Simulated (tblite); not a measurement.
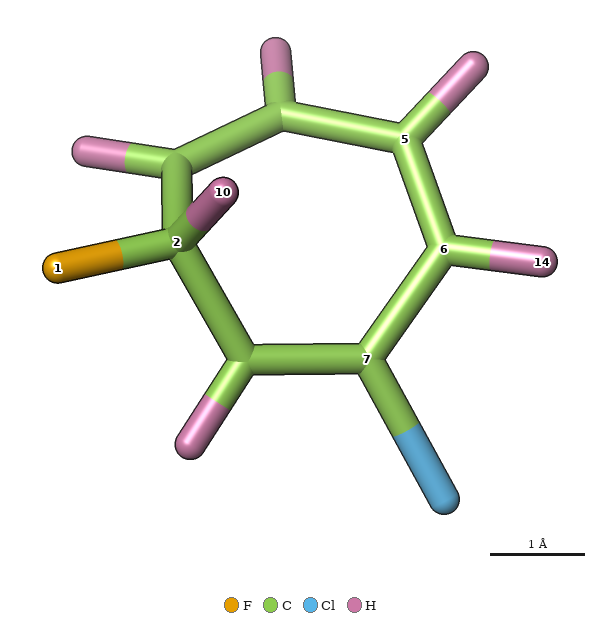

Fig. 1: The starting structure (stick view, seen at a tilt; atoms are numbered from 1 in the order of the input).

## C7H6ClF: molecular dynamics (part 1 of 3)

System: C7H6ClF, SMILES F[C@@H]1C=CC=CC(Cl)=C1.
Method: GFN2-xTB Langevin dynamics, gas phase (tblite 0.8.0).

Input file:
```
{"job": {"kind": "md", "xc": "GFN2-xTB", "basis": "xTB", "temperature": 600, "steps": 2000, "every": 50}, "charge": 0, "multiplicity": 1}
F     -1.312616    -2.356182     0.798848
C     -0.680675    -1.148266     0.629555
C     -1.492777    -0.244369    -0.244975
C     -1.164843     1.039043    -0.414046
C      0.040564     1.653198     0.074078
C      1.240742     1.044776     0.167269
C      1.486371    -0.323968    -0.203398
Cl     3.047775    -0.624314    -0.904870
C      0.622974    -1.338238    -0.079590
H     -0.538103    -0.719407     1.632875
H     -2.359292    -0.684821    -0.713164
H     -1.830040     1.682803    -0.973219
H     -0.007903     2.717200     0.263504
H      2.113568     1.633570     0.412790
H      0.829839    -2.323036    -0.467570
```

The first line tells a small driver script what to run in tblite; the rest is the geometry in Å.

Run on 1 CPU thread, shared host.

Launched with:
```bash
OMP_NUM_THREADS=1 python <driver script> task.json out
```

Log:
```
t/fs     T/K      E/eV
    0.0   478.5   -742.14833
   25.0   173.8   -741.42891
   50.0   374.1   -741.53804
   75.0   332.1   -741.17397
  100.0   419.9   -741.46829
  125.0   526.7   -741.41866
  150.0   538.1   -741.25401
  175.0   450.6   -740.96608
  200.0   474.5   -740.99221
  225.0   617.8   -741.53597
  250.0   524.1   -741.12666
  275.0   706.6   -740.91009
  300.0   822.3   -740.87864
  325.0   948.7   -740.97485
  350.0   592.0   -740.48365
  375.0   875.8   -741.00162
  400.0   819.8   -740.75181
  425.0   896.2   -741.10861
  450.0   771.4   -740.55114
  475.0   920.9   -740.94975
  500.0   766.2   -740.94756
  525.0  1125.6   -741.06142
  550.0   991.2   -741.05440
  575.0   799.1   -740.93947
  600.0  1101.1   -741.63315
  625.0   912.0   -741.07546
  650.0   804.2   -741.25387
  675.0   623.2   -740.72122
  700.0   651.1   -740.78143
  725.0   744.9   -740.99917
  750.0   838.1   -741.51078
  775.0   539.0   -740.76031
  800.0   561.4   -741.13318
  825.0   736.1   -741.46467
  850.0   718.7   -741.63363
  875.0   504.9   -741.23362
  900.0   547.3   -741.45470
  925.0   812.2   -741.73234
  950.0   767.3   -741.58197
  975.0   400.1   -741.05895
 1000.0   782.8   -741.23513
```

Trajectory as extended XYZ (Å, eV, eV/Å), 41 frames, from step=0 to step=40:
```
15
Properties=species:S:1:pos:R:3:forces:R:3 step=0 time_fs=0.0 energy=-742.14833 temperature=478.5
F    -1.3126   -2.3562    0.7988    0.0003  -0.0009   0.0001
C    -0.6807   -1.1483    0.6296    0.0021  -0.0038   0.0007
C    -1.4928   -0.2444   -0.2450   -0.0003   0.0001   0.0038
C    -1.1648    1.0390   -0.4140    0.0028   0.0001   0.0013
C     0.0406    1.6532    0.0741    0.0053   0.0023   0.0028
C     1.2407    1.0448    0.1673    0.0050   0.0015  -0.0068
C     1.4864   -0.3240   -0.2034    0.0030   0.0005   0.0017
Cl    3.0478   -0.6243   -0.9049   -0.0059   0.0001   0.0006
C     0.6230   -1.3382   -0.0796    0.0008   0.0039   0.0006
H    -0.5381   -0.7194    1.6329   -0.0041   0.0005   0.0039
H    -2.3593   -0.6848   -0.7132   -0.0074  -0.0017  -0.0034
H    -1.8300    1.6828   -0.9732    0.0039  -0.0008  -0.0050
H    -0.0079    2.7172    0.2635   -0.0031  -0.0018   0.0036
H     2.1136    1.6336    0.4128   -0.0041  -0.0023  -0.0020
H     0.8298   -2.3230   -0.4676    0.0016   0.0024  -0.0017
15
Properties=species:S:1:pos:R:3:forces:R:3 step=1 time_fs=25.0 energy=-741.42891 temperature=173.8
F    -1.2939   -2.3356    0.8292    0.2806   0.9461  -0.1519
C    -0.6565   -1.1227    0.5309    0.6110  -0.5397   1.2648
C    -1.5290   -0.1806   -0.2130   -1.5504  -3.4197  -0.1234
C    -1.2251    1.0758   -0.3055   -0.1635   3.7134  -0.3310
C     0.0449    1.6723    0.0788    0.9598   0.7962   0.7612
C     1.2471    0.9971    0.0927   -0.8773   1.3590  -0.3149
C     1.4387   -0.3749   -0.2873    2.0156   1.6954  -0.2344
Cl    3.0827   -0.6482   -0.8281   -0.0855  -0.1572  -0.2652
C     0.5986   -1.3766   -0.2341   -1.4989   1.1952   0.7834
H    -0.2748   -0.6480    1.4882   -0.8814  -0.5066  -0.3543
H    -2.4286   -0.7419   -0.6096    0.8812   1.2344   0.2972
H    -1.9929    1.8111   -0.6893    0.9607  -0.8582   0.1998
H     0.1393    2.8089    0.3772   -0.6155  -2.2531  -0.8626
H     2.1327    1.6591    0.1258   -0.4195  -0.7934   0.3239
H     0.7601   -2.2612   -0.7015    0.3830  -2.4118  -0.9927
15
Properties=species:S:1:pos:R:3:forces:R:3 step=2 time_fs=50.0 energy=-741.53804 temperature=374.1
F    -1.3593   -2.3237    0.8160    0.5496   0.9353  -0.2535
C    -0.6694   -1.1387    0.5213    0.0834  -0.5057  -0.1331
C    -1.5609   -0.1300   -0.1563    1.2823  -0.3381   1.0184
C    -1.2076    1.1394   -0.2440    1.4950   0.1703   0.2066
C     0.1238    1.6022    0.1024   -1.2618   1.2333  -0.1476
C     1.2783    0.9649    0.0020    1.0361   0.4518   1.4272
C     1.4517   -0.4012   -0.3417    0.8891   0.4295  -0.3562
Cl    3.0949   -0.6437   -0.7944    0.4064  -0.6094  -0.5195
C     0.5452   -1.3730   -0.3391    0.6835  -1.7788  -0.2652
H    -0.2237   -0.7286    1.4544   -0.7718  -0.2234   0.0670
H    -2.5137   -0.4280   -0.4054   -1.7238  -0.8099  -0.6290
H    -1.8698    1.8701   -0.6150   -0.6301   0.5974  -0.3424
H     0.2582    2.6543    0.3291   -0.5733   0.0931   0.0552
H     2.1452    1.5747    0.3588   -0.4164  -0.9324  -0.7275
H     0.8947   -2.3859   -0.7261   -1.0484   1.2871   0.5997
15
Properties=species:S:1:pos:R:3:forces:R:3 step=3 time_fs=75.0 energy=-741.17397 temperature=332.1
F    -1.3414   -2.3318    0.7253   -0.4756  -0.0345  -0.0797
C    -0.6768   -1.1488    0.5342    0.1198  -0.0576   0.0167
C    -1.6031   -0.0719   -0.0426    3.0090   1.8027   0.2520
C    -1.1821    1.2288   -0.2486    0.5728  -3.6935   1.1431
C     0.1262    1.6918    0.0988   -2.3248   2.1743   0.0637
C     1.1830    0.9419    0.1410    3.1898  -2.6178  -0.6420
C     1.4695   -0.4160   -0.4113   -2.3458  -0.6457   1.3505
Cl    3.1306   -0.6804   -0.8166   -0.4343  -0.0514  -0.3190
C     0.5249   -1.4210   -0.3092    2.3990   0.1307  -2.4172
H    -0.1718   -0.9526    1.5021   -0.9112   0.6328   0.1790
H    -2.5259   -0.3536   -0.4174   -1.4199  -0.7199  -0.3402
H    -1.8592    1.8886   -0.6335   -1.5154   1.5533  -0.8606
H     0.2054    2.7909    0.2997   -0.0030  -1.0662   0.0300
H     2.1152    1.3503    0.4372    0.7110   0.7887   0.2579
H     0.7027   -2.4228   -0.8851   -0.5715   1.8040   1.3658
15
Properties=species:S:1:pos:R:3:forces:R:3 step=4 time_fs=100.0 energy=-741.46829 temperature=419.9
F    -1.4071   -2.2127    0.6545   -0.2109  -1.7427   0.5209
C    -0.6422   -1.1057    0.5740   -0.8336  -0.1086  -1.0847
C    -1.5786   -0.1467   -0.1180   -0.6786   0.4418   0.0255
C    -1.2005    1.1245   -0.2802   -0.7990   0.2416  -0.8664
C     0.0919    1.5935    0.1100    0.9305   0.4011   1.2035
C     1.2769    0.9433    0.2609    0.0372  -0.9971  -1.1628
C     1.4969   -0.4267   -0.2766    0.6927   2.3279   0.6333
Cl    3.1216   -0.6925   -0.8556   -0.3849  -0.0705  -0.1767
C     0.5481   -1.3428   -0.2989   -0.3545   1.8689   1.2815
H    -0.2808   -0.8905    1.5764   -0.2820   0.5348   0.3012
H    -2.6096   -0.5454   -0.3974    1.6648   0.5380   0.3259
H    -1.8910    1.8672   -0.7659    0.7758  -0.7591   0.6294
H     0.0903    2.5986    0.5196    0.0131   0.2342  -0.4114
H     2.2091    1.4766    0.4628   -0.5854  -0.0305   0.2349
H     0.6730   -2.1545   -0.8763    0.0146  -2.8797  -1.4541
15
Properties=species:S:1:pos:R:3:forces:R:3 step=5 time_fs=125.0 energy=-741.41866 temperature=526.7
F    -1.4542   -2.3371    0.7892    0.8145   1.3540  -0.9002
C    -0.7471   -1.1351    0.4838    0.2739  -0.4071   1.1556
C    -1.4817   -0.1231   -0.3396   -2.0760  -2.5504  -0.1380
C    -1.0905    1.1163   -0.3778    0.1264   3.4153  -0.1497
C     0.1162    1.6529    0.2264    2.4354  -0.5406  -1.0551
C     1.3574    1.0263    0.2646   -1.2199  -0.3892   0.6386
C     1.5037   -0.3803   -0.1691    1.0873   2.2349   0.2737
Cl    3.0418   -0.6997   -0.9140    0.1047  -0.0556   0.1233
C     0.6005   -1.3270   -0.1405   -0.7438  -2.1382  -0.1543
H    -0.4946   -0.7109    1.4758   -0.5519   0.0684   0.0862
H    -2.4452   -0.4602   -0.8148    1.1790   0.3028   0.4465
H    -1.7565    1.9257   -0.8253    0.8997  -1.2259   0.3464
H     0.2682    2.7232    0.2363   -0.7496   0.1476   0.6067
H     2.2523    1.5157    0.7536   -1.1582  -0.5213  -1.0485
H     0.9016   -2.3361   -0.4341   -0.4214   0.3053  -0.2311
15
Properties=species:S:1:pos:R:3:forces:R:3 step=6 time_fs=150.0 energy=-741.25401 temperature=538.1
F    -1.3587   -2.3794    0.6783   -0.1029   1.7914  -0.1676
C    -0.7752   -1.0732    0.5608   -0.5721  -0.5456   1.9987
C    -1.3733   -0.1070   -0.4248    1.2042  -1.3315   2.0212
C    -0.9653    1.1359   -0.4806    1.3140   0.6923   1.6019
C     0.1438    1.7137    0.2169    0.9930  -0.1234   0.4354
C     1.3243    1.0401    0.3219   -0.2841   0.0481  -0.1849
C     1.4319   -0.3037   -0.1592    0.9237  -0.8058   0.2083
Cl    2.9610   -0.7693   -0.8758   -0.0079   0.2805   0.0203
C     0.5571   -1.3067    0.0067    0.0824  -1.6059  -2.3920
H    -0.7556   -0.6145    1.6456   -0.1290  -0.7937  -1.6562
H    -2.0078   -0.4219   -1.1429   -2.1189  -1.3117  -1.7717
H    -1.5009    1.7644   -1.0828   -1.0985   1.6388  -1.4782
H     0.1478    2.7473    0.5551   -0.2805  -0.1479  -0.3252
H     2.2540    1.5324    0.6046   -0.3711  -0.0679   0.0145
H     0.5804   -2.3273   -0.6368    0.4478   2.2823   1.6755
15
Properties=species:S:1:pos:R:3:forces:R:3 step=7 time_fs=175.0 energy=-740.96608 temperature=450.6
F    -1.3907   -2.2716    0.4575   -0.8197  -1.6175   0.8970
C    -0.7869   -1.0867    0.6472   -2.3010   0.8404   2.1831
C    -1.3051   -0.2319   -0.4003   -0.8202   2.4525  -2.6458
C    -0.9608    1.0851   -0.5329    0.2717  -0.7959   0.9398
C     0.1462    1.6464    0.1633   -0.2931   2.6056   1.3927
C     1.3805    1.1052    0.3067   -0.2462  -1.7159  -0.1946
C     1.5044   -0.2766    0.0338    0.2369   0.0289  -1.2302
Cl    2.9515   -0.8231   -0.8154   -0.0161   0.1426   0.3627
C     0.4609   -1.1379   -0.0096    3.0295  -2.1227  -0.3109
H    -1.0198   -0.6861    1.7113    0.7888  -0.7435  -1.2727
H    -1.9814   -0.6224   -1.1833    0.3215  -0.1505   0.7784
H    -1.4772    1.7150   -1.2310   -0.1767   0.1697   0.0383
H     0.0411    2.6842    0.6509    0.0516  -1.1024  -1.4969
H     2.3209    1.5819    0.4239    0.1119   0.8554   0.5448
H     0.6692   -2.1851   -0.3717   -0.1389   1.1532   0.0142
15
Properties=species:S:1:pos:R:3:forces:R:3 step=8 time_fs=200.0 energy=-740.99221 temperature=474.5
F    -1.5430   -2.3746    0.3804    0.8369   0.4357  -0.0364
C    -0.8290   -1.1896    0.4779   -0.8859   1.5769   0.4808
C    -1.3275   -0.1813   -0.5129   -0.7004   2.5575  -1.3230
C    -0.9747    1.1693   -0.5101    0.7190  -0.8801  -0.6219
C     0.1913    1.8002    0.1530   -1.2265   0.2029  -1.0902
C     1.3165    1.1513    0.4846    2.7309  -1.0819  -0.7804
C     1.5512   -0.2287    0.0154   -2.3172  -0.9261   1.1079
Cl    2.9941   -0.8499   -0.7401    0.3664   0.9113   0.3765
C     0.5964   -1.2247    0.0463    0.2369   2.4592   0.9618
H    -1.0894   -0.7375    1.4707    0.6513  -0.6989  -0.1285
H    -2.1122   -0.5046   -1.2639    1.0573   0.2844   1.0142
H    -1.3999    1.8771   -1.2816    0.1134  -1.1083   1.0098
H     0.2596    2.9054    0.0547   -0.4559  -0.8405   0.7040
H     2.2817    1.6598    0.8292   -1.5930  -0.4121  -0.5380
H     0.9143   -2.1138   -0.3283    0.4667  -2.4799  -1.1364
15
Properties=species:S:1:pos:R:3:forces:R:3 step=9 time_fs=225.0 energy=-741.53597 temperature=617.8
F    -1.5410   -2.2737    0.2415   -0.8288  -0.6378   0.1424
C    -0.8480   -1.1346    0.3747    1.6600   0.4429  -0.7558
C    -1.3225   -0.0702   -0.5663    0.2199  -0.0671   0.9086
C    -0.9526    1.1972   -0.5268    0.0938   2.6680  -0.1573
C     0.1565    1.7841    0.2095    1.8967  -2.7114   0.2166
C     1.3092    1.0122    0.3347   -1.0828   0.4752   1.6070
C     1.4844   -0.4020    0.0435   -0.5744   0.8427  -0.9054
Cl    3.0348   -0.7931   -0.5729    0.8812  -0.0139  -0.0047
C     0.5805   -1.3851   -0.0422    0.1082   0.4798  -0.3231
H    -0.8525   -0.7681    1.3854   -0.3037  -0.0410   0.8278
H    -2.1077   -0.3924   -1.1630   -1.1655  -0.3937  -1.1923
H    -1.4676    2.0087   -1.1150    0.2152  -1.2210   0.3166
H     0.1783    2.7756    0.6380   -0.2518  -0.0374  -0.5153
H     2.1649    1.3761    0.9177   -0.2816   0.3676  -0.5753
H     0.9201   -2.2849   -0.5461   -0.5865  -0.1530   0.4101
15
Properties=species:S:1:pos:R:3:forces:R:3 step=10 time_fs=250.0 energy=-741.12666 temperature=524.1
F    -1.6467   -2.2533    0.0404   -0.0282   0.7338   0.5048
C    -0.9160   -1.0846    0.2830    1.8111  -2.2853  -1.9048
C    -1.4297    0.0375   -0.5287   -0.7475  -2.7151  -0.4399
C    -0.9455    1.2338   -0.4457    0.0215   1.6346   0.2321
C     0.1904    1.6038    0.2521    3.1355   1.3706   2.3348
C     1.3329    0.8830    0.4394   -1.2321  -0.5946  -1.7118
C     1.4448   -0.4541   -0.1214    0.8762   0.8021   1.1368
Cl    3.1447   -0.7283   -0.4154   -0.0256  -0.7003  -0.3887
C     0.5253   -1.4140   -0.1758    0.5764  -0.1374  -0.8731
H    -0.6846   -0.9701    1.2959   -0.9918   0.5143   1.9405
H    -2.0877   -0.3302   -1.2906   -0.6084   0.3184  -0.1145
H    -1.3575    2.0970   -0.8769   -0.9197   0.6315  -1.0545
H     0.3470    2.6343    0.6291   -0.6983  -0.3718  -0.4894
H     2.2915    1.3431    0.5676   -0.0711   0.3339   0.7201
H     0.9129   -2.3834   -0.5388   -1.0981   0.4651   0.1075
15
Properties=species:S:1:pos:R:3:forces:R:3 step=11 time_fs=275.0 energy=-740.91009 temperature=706.6
F    -1.7428   -2.2409   -0.0170    1.0773   1.8587   0.1886
C    -0.9330   -1.0313    0.1177    1.7540  -3.4740  -0.1498
C    -1.4729    0.1025   -0.5485   -2.3436   2.1070  -0.7393
C    -0.9254    1.3413   -0.4307   -1.7114  -2.2738  -0.6737
C     0.2200    1.6710    0.2886    0.4442  -0.5815   0.0248
C     1.2501    0.8956    0.5036    3.2458  -3.9954   0.3224
C     1.5256   -0.5298   -0.1276   -1.2207   2.3834   1.1817
Cl    3.2369   -0.8316   -0.3242   -0.8391  -0.0941  -0.1968
C     0.5135   -1.3787   -0.3281    0.1486   0.0132  -1.3603
H    -0.6632   -0.9125    1.1461   -1.0340   0.3195   1.3133
H    -2.5586    0.0056   -0.9409    2.0255   0.0378   0.2869
H    -1.5068    2.1279   -0.7838   -0.7571   1.2625  -0.7033
H     0.2124    2.6061    0.7250    0.0654   1.8820   0.7893
H     2.1128    1.0819    1.1837   -0.8681   0.5518  -0.6619
H     0.6340   -2.2798   -0.9246    0.0133   0.0031   0.3781
15
Properties=species:S:1:pos:R:3:forces:R:3 step=12 time_fs=300.0 energy=-740.87864 temperature=822.3
F    -1.6313   -2.1167   -0.1117   -0.4036  -0.0089   0.1509
C    -0.9055   -0.9581    0.0596   -1.3081  -0.2893  -0.8316
C    -1.5618    0.2066   -0.6392    0.6053   2.1305   0.1284
C    -0.9571    1.4323   -0.3984   -1.2006  -2.7199  -1.9132
C     0.2692    1.5340    0.2822    0.6000  -1.2272   0.2119
C     1.3672    0.8299    0.5802   -0.9331  -4.4242  -1.5899
C     1.4913   -0.5731    0.0020    0.3977   2.3955   0.5754
Cl    3.1744   -0.9710   -0.2250   -0.5034  -0.3274  -0.2165
C     0.4287   -1.2127   -0.4789    1.9968  -2.4047  -0.8792
H    -0.7701   -0.8052    1.1132   -0.4787   0.3079   0.9174
H    -2.4656    0.1369   -1.2901    1.0186  -0.2989   0.8086
H    -1.2807    2.3209   -0.9455   -0.1227  -0.3064   0.5283
H     0.5148    2.4653    0.5017    0.3137   4.7428   1.2990
H     2.2330    1.0945    1.1126    0.4496   0.9204   0.3722
H     0.5944   -2.2205   -0.9893   -0.4316   1.5097   0.4383
```

Run time: the tblite run behind this (15 atoms in its input) took 50 s (wall time) on one thread (processor not recorded).
